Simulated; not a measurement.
Molecular dynamics, with input and output: C₂₂H₁₄S (part 2 of 4)

The same run, continued: C₂₂H₁₄S, SMILES Sc1ccc(C#Cc2ccc(C#Cc3ccccc3)cc2)cc1; RKS BLYP/def2-SVP. The geometry comes from this level: r2SCAN-D4/def2-SVP.

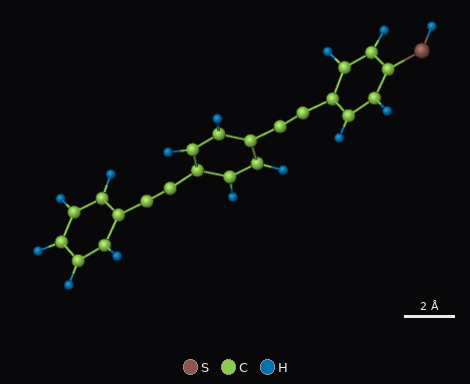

*The geometry at step 5 of the log (ball-and-stick view, seen at a tilt).*

Trajectory as extended XYZ, continued
```
37
Properties=species:S:1:pos:R:3:forces:R:3 step=1 time_fs=2.0 energy=-33844.10081 temperature=392.4
S     9.7807    0.3841    0.1112    0.5363   0.3812  -0.1098
C     8.0081    0.3818    0.0757   -0.0497  -0.1548   0.3398
C     7.2304    1.5566   -0.0029    0.0001  -1.3679  -0.3221
C     5.8489    1.4836   -0.0247   -1.4093   1.3107   0.5289
C     5.1866    0.2234    0.0838   -0.1231   0.2622   0.0408
C     3.7682    0.1601    0.1029   -0.7174  -0.0574  -0.1846
C     2.5354    0.1019    0.0596    0.2574   0.0125   0.2156
C     1.1034    0.0343    0.0575    0.5904  -0.0278  -0.8402
C     0.3798    0.0614    1.2614   -0.2714   0.1852   0.2373
C    -1.0161   -0.0007    1.2165   -0.7442  -0.3072   1.0883
C    -1.7116   -0.1095   -0.0088   -0.0111  -0.0403   0.1509
C    -3.1297   -0.2153   -0.0360    0.7607   0.1448  -0.0040
C    -4.3466   -0.2709   -0.0681   -1.4501   0.0088  -0.0156
C    -5.7922   -0.3280   -0.0974    1.3925   0.2339   0.1228
C    -6.5525    0.8492   -0.1866   -1.6298  -2.2327   0.0482
C    -7.9484    0.7705   -0.2084    0.2631   1.1344   0.0605
C    -8.5833   -0.4528   -0.1313   -2.5850  -0.7210  -0.2038
C    -7.8447   -1.6387   -0.0641    1.1079   0.6753   0.2276
C    -6.4317   -1.5674   -0.0160   -1.3838  -0.1411  -0.2218
C    -0.9639   -0.1487   -1.1987    0.4993  -0.1403  -0.5642
C     0.4181   -0.0873   -1.2005    0.0750   0.1714   2.4647
C     5.9697   -0.9536    0.1969   -0.3774  -0.7267   0.2892
C     7.3565   -0.8625    0.2219    0.8261  -1.0459  -0.2215
H     9.9915    1.7411   -0.0755   -0.1824  -0.4780   0.0664
H     7.7510    2.4612   -0.1380    0.6259   1.7462  -0.0361
H     5.2312    2.4686    0.0066    0.8303  -1.5544  -0.3007
H     0.9452    0.1494    2.1983   -0.1753  -0.0501   0.1300
H    -1.6624   -0.0574    2.1347    0.7103   0.2327  -0.4034
H    -6.1092    1.7678   -0.2316    1.5873   2.8377  -0.1623
H    -8.5247    1.7084   -0.2680   -0.0488  -0.1001  -0.0093
H    -9.7412   -0.4820   -0.1525    1.5784  -0.0676   0.0443
H    -8.3254   -2.5922   -0.0117   -0.5469  -0.9598   0.0403
H    -5.8418   -2.4615    0.0600    0.4588  -0.7602   0.0559
H    -1.4349   -0.2895   -2.1515   -0.7627  -0.0293  -0.7713
H     1.0561   -0.1664   -2.0388    0.4957  -0.0503  -1.5820
H     5.4982   -1.9713    0.3231    0.1891   0.9175  -0.1867
H     7.9497   -1.8177    0.3057   -0.3162   0.7583  -0.0121
37
Properties=species:S:1:pos:R:3:forces:R:3 step=2 time_fs=4.0 energy=-33843.87327 temperature=353.1
S     9.7828    0.3926    0.1217    0.5891   0.5283  -0.1961
C     8.0043    0.3858    0.0590   -0.0796  -0.2378   0.6245
C     7.2230    1.5634    0.0065    0.9419  -0.6041  -0.8005
C     5.8465    1.4961   -0.0338   -1.7349   0.9340   1.1043
C     5.1904    0.2150    0.0741   -0.1030   0.3158   0.0909
C     3.7722    0.1536    0.1167   -1.2552  -0.0703  -0.3601
C     2.5335    0.0996    0.0480    0.3863   0.0189   0.4389
C     1.0882    0.0375    0.0664    1.1293  -0.0351  -1.4406
C     0.3848    0.0529    1.2779   -0.2281   0.3112   0.3615
C    -1.0168    0.0007    1.2156   -0.8620  -0.6108   1.1419
C    -1.7094   -0.1017   -0.0131    0.1120  -0.0848   0.3538
C    -3.1234   -0.2415   -0.0421    0.6380   0.2559  -0.0248
C    -4.3407   -0.2882   -0.0820   -1.7207   0.0786  -0.0201
C    -5.7983   -0.3273   -0.1129    1.9434   0.1838   0.2575
C    -6.5547    0.8463   -0.1911   -0.3170   0.5734  -0.1623
C    -7.9453    0.7795   -0.2042    0.0801   1.4396   0.1842
C    -8.5870   -0.4352   -0.1189   -2.5829  -1.0095  -0.3032
C    -7.8600   -1.6339   -0.0831    1.0253   0.0282   0.5124
C    -6.4357   -1.5605   -0.0157   -1.5009  -0.9722  -0.3893
C    -0.9604   -0.1425   -1.1953    0.0135  -0.4669  -2.2097
C     0.4127   -0.0898   -1.2205    1.7233   0.1199   2.4294
C     5.9691   -0.9758    0.1864   -0.0316   0.0118   0.4332
C     7.3566   -0.8634    0.2380    0.8360  -0.8770  -0.5641
H    10.0559    1.7482   -0.1197   -0.4288  -0.7790   0.1330
H     7.7878    2.4671   -0.1654   -0.0084   0.9440   0.2006
H     5.2327    2.4871    0.1047    0.8494  -1.7504  -0.6785
H     0.9900    0.1300    2.2099   -0.5939  -0.1056  -0.2193
H    -1.6995   -0.1368    2.0988    0.8637   0.4433  -0.1972
H    -6.0990    1.8310   -0.2366    0.4676   0.2768  -0.0486
H    -8.5146    1.7309   -0.2382    0.0403  -0.3049  -0.0296
H    -9.7404   -0.4425   -0.1219    1.4503  -0.1574   0.0033
H    -8.3592   -2.6090   -0.0306   -0.0778  -0.0538  -0.0097
H    -5.8258   -2.4650    0.0615    0.0061  -0.2016   0.0028
H    -1.4182   -0.3345   -2.1774   -0.5305   0.1712   0.1304
H     1.1427   -0.2216   -2.0329   -0.7450   0.1323  -0.5395
H     5.5416   -2.0009    0.3431   -0.1216   0.8267  -0.2598
H     7.9426   -1.8199    0.3137   -0.1738   0.7276   0.0507
37
Properties=species:S:1:pos:R:3:forces:R:3 step=4 time_fs=8.0 energy=-33843.18388 temperature=228.2
S     9.7830    0.4103    0.1401    0.4675  -0.6153   0.0026
C     7.9972    0.3924    0.0329    0.0756  -0.0825   0.9160
C     7.2240    1.5786    0.0058    1.5071   0.6703  -1.4775
C     5.8327    1.5206   -0.0516    1.2631  -3.5744   0.8222
C     5.1953    0.2136    0.0536   -0.1169  -0.3065   0.2411
C     3.7697    0.1402    0.1410   -0.8830   0.0587  -0.6385
C     2.5329    0.0973    0.0286   -0.2584   0.0108   0.7284
C     1.0647    0.0490    0.0711    2.0939  -0.1449  -1.2761
C     0.3919    0.0399    1.3179   -0.8182   0.3552  -1.4834
C    -1.0204   -0.0044    1.2124    0.1244  -0.8008   0.9492
C    -1.6979   -0.0913   -0.0178    0.0830  -0.1998  -0.0073
C    -3.1091   -0.2890   -0.0494    0.1461   0.4405  -0.0793
C    -4.3324   -0.3224   -0.1085   -1.3249   0.1796   0.0153
C    -5.7915   -0.3282   -0.1430    1.1394  -0.1638   0.4929
C    -6.5566    0.8528   -0.2025    1.2598   2.3546  -0.3491
C    -7.9444    0.8052   -0.1905   -0.0325   0.7414   0.4043
C    -8.6037   -0.4083   -0.0885    1.2869  -1.1220  -0.5328
C    -7.8832   -1.6294   -0.1070    0.4902   0.1938   0.7512
C    -6.4637   -1.5627   -0.0173   -0.6705  -0.7319  -0.6433
C    -0.9525   -0.1287   -1.2118   -0.8635  -0.9222  -2.5173
C     0.4151   -0.0945   -1.2401    2.3515   0.0039   1.9492
C     5.9672   -1.0160    0.1617    1.1988   2.7623   0.4302
C     7.3699   -0.8686    0.2605   -0.9516   0.8326  -1.2781
H    10.1225    1.6880   -0.1839   -0.4448   0.1746  -0.0687
H     7.8323    2.5308   -0.1964   -1.0738  -0.7642   0.6273
H     5.3145    2.3673    0.2292   -1.8099   2.3155  -0.1081
H     1.0076    0.0764    2.2244   -0.3682  -0.0470   0.2324
H    -1.6875   -0.2495    2.0442    0.2097   0.4994   0.6775
H    -6.0468    1.9029   -0.2447   -0.6052  -1.7615  -0.0016
H    -8.5167    1.7445   -0.1825   -0.0189   0.0014  -0.0535
H    -9.6486   -0.4022   -0.0180   -2.0766  -0.1723  -0.0067
H    -8.4226   -2.6029   -0.0824    0.2788   0.3610   0.0723
H    -5.8280   -2.4600    0.0880   -0.3198  -0.0275  -0.1082
H    -1.4616   -0.4048   -2.1767   -0.0016   0.4953   0.6480
H     1.1660   -0.3009   -2.0766   -1.4300   0.4614   0.5089
H     5.5845   -2.0010    0.3552   -0.8645  -0.5797  -0.1207
H     7.9301   -1.7743    0.3123    0.9570  -0.8960   0.2809
37
Properties=species:S:1:pos:R:3:forces:R:3 step=5 time_fs=10.0 energy=-33843.45270 temperature=259.2
S     9.7843    0.4167    0.1474    0.2449  -1.0442   0.1363
C     7.9912    0.3982    0.0243    0.4062  -0.2144   0.9882
C     7.2325    1.5887   -0.0054    0.2407  -0.3606  -1.2524
C     5.8293    1.5205   -0.0561    0.6697  -2.2041   1.2770
C     5.1930    0.2121    0.0449   -0.1170  -0.4493   0.3274
C     3.7607    0.1346    0.1479   -0.2362   0.1030  -0.6937
C     2.5285    0.0963    0.0283   -0.5824   0.0070   0.7105
C     1.0589    0.0531    0.0669    2.3551  -0.1990  -0.6360
C     0.3934    0.0385    1.3334   -1.4025   0.3018  -2.7868
C    -1.0204   -0.0142    1.2108    0.4425  -0.7960   1.2422
C    -1.6892   -0.0918   -0.0193   -0.1410  -0.3091  -0.4957
C    -3.1042   -0.3069   -0.0528   -0.3264   0.4912  -0.1013
C    -4.3347   -0.3395   -0.1210   -0.3988   0.2145   0.0839
C    -5.7820   -0.3299   -0.1534    0.0418  -0.2605   0.5463
C    -6.5491    0.8657   -0.2062    0.3744   0.2172  -0.2550
C    -7.9471    0.8194   -0.1811    0.3372   0.1927   0.4741
C    -8.6042   -0.3996   -0.0752   -0.7807  -0.9292  -0.3802
C    -7.8971   -1.6282   -0.1155    0.5678   0.7612   0.7473
C    -6.4854   -1.5659   -0.0219   -0.2424   0.0361  -0.7887
C    -0.9530   -0.1264   -1.2331   -0.0852  -0.5823  -0.3291
C     0.4276   -0.0986   -1.2367    0.3679   0.2339   2.2326
C     5.9718   -1.0255    0.1499    0.7592   2.0140   0.6770
C     7.3771   -0.8689    0.2674   -0.7701   0.0483  -1.4228
H    10.1130    1.6616   -0.2264   -0.2874   0.6495  -0.2186
H     7.8067    2.5132   -0.1925   -0.3954   0.1970   0.4213
H     5.2911    2.3871    0.2747   -0.9037   0.9075  -0.5622
H     0.9789    0.0561    2.2336    0.1599  -0.0013   0.8065
H    -1.6684   -0.2814    2.0519    0.0951   0.5176   0.5719
H    -6.0556    1.8442   -0.2370    0.1961   0.0303  -0.1041
H    -8.5269    1.7433   -0.1503   -0.0927   0.2964  -0.0578
H    -9.7019   -0.4007    0.0436    0.0546  -0.0987  -0.2332
H    -8.4453   -2.5787   -0.1123    0.0820  -0.1109   0.1424
H    -5.8564   -2.4494    0.0872   -0.0631  -0.4803  -0.0877
H    -1.4846   -0.4083   -2.1312   -0.4134   0.2031  -0.6687
H     1.0923   -0.2992   -2.0839   -0.2332   0.2458  -0.2666
H     5.5592   -2.0333    0.3474   -0.3385   0.4311  -0.3099
H     7.9625   -1.7910    0.3050    0.4152  -0.0594   0.2657
37
Properties=species:S:1:pos:R:3:forces:R:3 step=6 time_fs=12.0 energy=-33843.24764 temperature=235.1
S     9.7866    0.4210    0.1540    0.0979  -0.7013   0.0584
C     7.9825    0.4055    0.0190    0.8347  -0.4888   1.0230
C     7.2390    1.5986   -0.0209   -1.3364  -2.0126  -0.7982
C     5.8285    1.5141   -0.0567   -0.4860  -0.2336   1.8260
C     5.1875    0.2055    0.0384    0.0082  -0.2527   0.3958
C     3.7512    0.1307    0.1516    0.1964   0.0882  -0.7259
C     2.5218    0.0974    0.0313   -0.5448   0.0036   0.6522
C     1.0598    0.0556    0.0622    2.4084  -0.1953   0.0485
C     0.3929    0.0413    1.3387   -1.2456   0.1633  -2.6393
C    -1.0169   -0.0301    1.2103    0.5531  -0.6330   1.3625
C    -1.6820   -0.0946   -0.0209   -0.4040  -0.4818  -0.9339
C    -3.1008   -0.3228   -0.0576   -0.8730   0.5222  -0.0882
C    -4.3398   -0.3590   -0.1297    0.6821   0.2915   0.1363
C    -5.7735   -0.3301   -0.1611   -0.9571  -0.4053   0.5772
C    -6.5418    0.8773   -0.2099   -0.8322  -2.2722  -0.1399
C    -7.9489    0.8338   -0.1705    0.3718  -0.0477   0.5096
C    -8.6074   -0.3928   -0.0622   -2.1019  -0.6060  -0.2178
C    -7.9078   -1.6243   -0.1238    0.2580   0.8958   0.7252
C    -6.5059   -1.5664   -0.0299    0.2849   0.4102  -0.8553
C    -0.9550   -0.1270   -1.2550    0.3965  -0.3458   1.3690
C     0.4395   -0.1017   -1.2230   -1.4592   0.3890   1.9664
C     5.9787   -1.0270    0.1408    0.0505   0.9145   0.8739
C     7.3822   -0.8705    0.2697   -0.3324  -0.5685  -1.5045
H    10.0952    1.6562   -0.2914   -0.2514   0.4182  -0.1649
H     7.7680    2.4933   -0.1762    0.6662   1.8049   0.0869
H     5.2436    2.4428    0.2943    0.4117  -1.0995  -1.2123
H     0.9507    0.0345    2.2707    0.0736   0.0472   0.2998
H    -1.6428   -0.2887    2.0726   -0.0006   0.4758   0.3882
H    -6.0573    1.7912   -0.2401    1.2678   2.2682  -0.1890
H    -8.5393    1.7562   -0.1277    0.0526   0.1884  -0.0587
H    -9.7576   -0.4057    0.0909    1.5648   0.0072  -0.4673
H    -8.4729   -2.5636   -0.1444    0.1311  -0.1795   0.1910
H    -5.8905   -2.4529    0.0744    0.0881  -0.6459  -0.0816
H    -1.5178   -0.4088   -2.1150   -0.4732   0.0721  -1.2487
H     1.0127   -0.2817   -2.1008    0.8317   0.0443  -0.9554
H     5.5216   -2.0614    0.3319    0.2806   1.4011  -0.4567
H     8.0029   -1.8086    0.2957   -0.2127   0.7636   0.2477
37
Properties=species:S:1:pos:R:3:forces:R:3 step=7 time_fs=14.0 energy=-33843.45517 temperature=269.8
S     9.7899    0.4262    0.1603   -0.0230   0.1310  -0.2574
C     7.9729    0.4106    0.0159    1.3022  -0.7359   1.0167
C     7.2395    1.6023   -0.0384   -1.2867  -1.0687  -0.6451
C     5.8261    1.5076   -0.0532   -0.8046   0.0915   1.6573
C     5.1794    0.1960    0.0356    0.3410   0.1123   0.3904
C     3.7418    0.1279    0.1533    0.5838   0.0306  -0.7230
C     2.5151    0.0995    0.0361   -0.3470   0.0097   0.5733
C     1.0686    0.0586    0.0580    2.0361  -0.1839   0.6959
C     0.3866    0.0470    1.3345   -0.5022  -0.0767  -1.6199
C    -1.0117   -0.0490    1.2130    0.4015  -0.3352   1.1272
C    -1.6764   -0.0997   -0.0228   -0.7741  -0.6856  -1.1392
C    -3.1006   -0.3356   -0.0646   -0.9830   0.5550  -0.0281
C    -4.3433   -0.3777   -0.1367    1.1791   0.3751   0.1450
C    -5.7700   -0.3312   -0.1672   -1.4061  -0.5642   0.5698
C    -6.5382    0.8802   -0.2142    0.0773  -0.4749  -0.1724
C    -7.9498    0.8506   -0.1594    0.0550  -0.1256   0.5370
C    -8.6171   -0.3858   -0.0486   -1.5775  -0.1564  -0.2611
C    -7.9163   -1.6168   -0.1285   -0.3034   0.6532   0.6872
C    -6.5212   -1.5646   -0.0400    0.7984   0.1471  -0.8138
C    -0.9565   -0.1303   -1.2709   -0.3222  -0.5652   1.2880
C     0.4429   -0.1047   -1.2023   -1.3312   0.1561  -0.5046
C     5.9888   -1.0260    0.1334   -0.6098   0.7372   0.8625
C     7.3853   -0.8752    0.2677   -0.1473  -0.3188  -1.5356
H    10.0639    1.6670   -0.3755   -0.2686  -0.2766   0.1198
H     7.7547    2.5408   -0.1483    0.2431   0.7958   0.1341
H     5.2212    2.4572    0.2661    0.6996  -1.4858  -1.1821
H     0.9186    0.0080    2.3168   -0.2311   0.1621  -0.7059
H    -1.6121   -0.2693    2.1023   -0.1435   0.3508   0.2358
H    -6.0118    1.8288   -0.2575    0.2158   0.4382  -0.1075
H    -8.5523    1.7842   -0.1090    0.3800  -0.2360  -0.0789
H    -9.7551   -0.4021    0.1200    1.3350   0.0456  -0.4740
H    -8.5012   -2.5591   -0.1656    0.4045   0.1453   0.2303
H    -5.9199   -2.4735    0.0572   -0.0281  -0.3080  -0.1201
H    -1.5610   -0.4105   -2.1516    0.4219   0.4013  -0.1569
H     0.9726   -0.2640   -2.1574    0.4428   0.2285   0.4142
H     5.4887   -2.0427    0.3067    0.5229   1.2626  -0.3915
H     8.0286   -1.8003    0.2942   -0.3505   0.7687   0.2325
37
Properties=species:S:1:pos:R:3:forces:R:3 step=8 time_fs=16.0 energy=-33843.50707 temperature=307.4
S     9.7948    0.4325    0.1665   -0.2140   0.7082  -0.5509
C     7.9674    0.4122    0.0138    1.5886  -0.8587   0.9946
C     7.2363    1.6000   -0.0587   -0.5867   0.9668  -0.3648
C     5.8222    1.5031   -0.0469   -0.1946  -1.1994   0.9351
C     5.1681    0.1879    0.0353    0.9523   0.4278   0.3349
C     3.7342    0.1254    0.1531    0.8546  -0.0336  -0.6903
C     2.5098    0.0996    0.0439   -0.0662   0.0461   0.4730
C     1.0829    0.0622    0.0556    1.1669  -0.2373   1.1088
C     0.3774    0.0535    1.3263    0.0638  -0.3449  -0.9276
C    -1.0075   -0.0684    1.2211   -0.0492  -0.0053   0.4714
C    -1.6735   -0.1094   -0.0286   -1.0400  -0.8497  -0.9119
C    -3.1032   -0.3460   -0.0721   -0.6187   0.5788   0.0186
C    -4.3435   -0.3963   -0.1448    0.8957   0.4465   0.1388
C    -5.7726   -0.3351   -0.1704   -1.3229  -0.6008   0.4802
C    -6.5365    0.8801   -0.2199    1.0311   1.4403  -0.2058
C    -7.9502    0.8666   -0.1476   -0.0645  -0.5360   0.5061
C    -8.6300   -0.3792   -0.0332    0.1977   0.3301  -0.4846
C    -7.9272   -1.6059   -0.1272   -0.5001   0.4677   0.6496
C    -6.5335   -1.5620   -0.0523    1.0826  -0.3331  -0.7213
C    -0.9575   -0.1377   -1.2830   -1.0108  -0.6976   1.0761
C     0.4395   -0.1092   -1.1838   -0.7690   0.1490  -2.4020
C     5.9977   -1.0246    0.1272   -0.7668   1.6752   0.6396
C     7.3876   -0.8812    0.2607   -0.3212   0.5731  -1.4867
H    10.0196    1.6696   -0.4531   -0.1851  -0.7176   0.3772
H     7.7546    2.6260   -0.1054   -0.6701  -1.3326   0.0904
H     5.2317    2.4114    0.1896   -0.0454  -0.2281  -0.6269
H     0.8719   -0.0163    2.3416   -0.1501   0.3031  -1.1211
H    -1.5929   -0.2311    2.1338   -0.1998   0.1968   0.0584
H    -5.9582    1.8889   -0.2787   -0.9185  -1.4961   0.0220
H    -8.5600    1.7983   -0.0968    0.4812  -0.2713  -0.0772
H    -9.7129   -0.3908    0.1388   -0.1927   0.0338  -0.2627
H    -8.5136   -2.5536   -0.1702    0.4779   0.2886   0.2419
H    -5.9466   -2.5005    0.0326   -0.2172   0.1927  -0.1536
H    -1.5873   -0.4014   -2.1999    1.0943   0.5992   0.7844
H     0.9537   -0.2276   -2.2009    0.1082   0.2530   1.5194
H     5.4741   -1.9832    0.2646    0.1729  -0.0288  -0.1253
H     8.0439   -1.7658    0.3094   -0.0643   0.0942   0.1922
```

Run time: the run behind this (37 atoms in its input) took 2.3 min of wall time on one NVIDIA H100 GPU, with 2 threads of AMD EPYC 7R13. Command: `dft run in.yaml --threads 2 --pin off --events-out ev --progress --plain --max-ram 32768MiB --backend cuda --devices 0, --max-vram 18GiB`. The host and GPU were shared, and the program was a development build.
